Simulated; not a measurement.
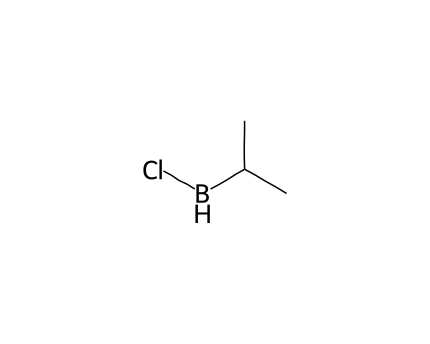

The drawing above gives the connectivity. Computed geometry: PBE-D4/def2-SVP optimisation. No frequency run is at hand to confirm it as a minimum.

What does the molecule look like in three dimensions?

The molecule is C₃H₈BCl. As SMILES it reads `CC(C)BCl`. It has no ring. Among its groups: B–H bond. The point group is C1. Coordination: 3 C tetrahedral; 1 B trigonal planar.

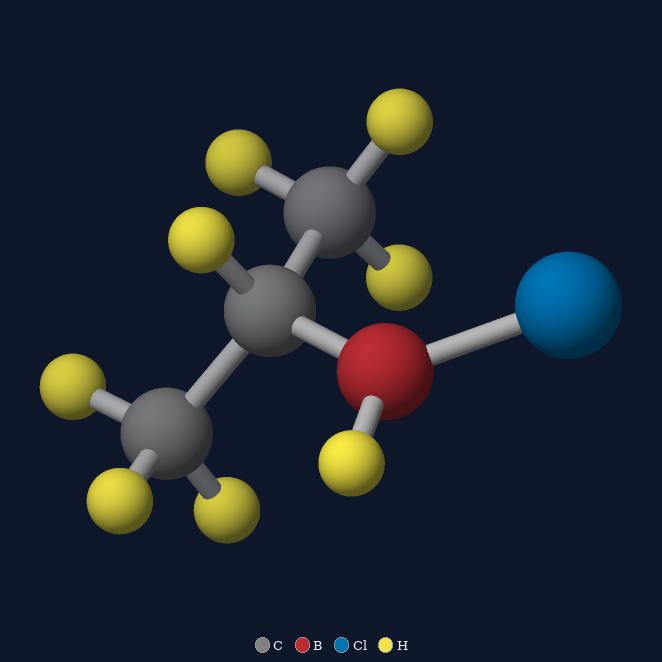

Time and hardware: a run of the calculation behind this (13 atoms in its input) took 19 s of wall time on 4 threads of Arm Neoverse V1. The host was shared, so the time is rough. The program was a development build.
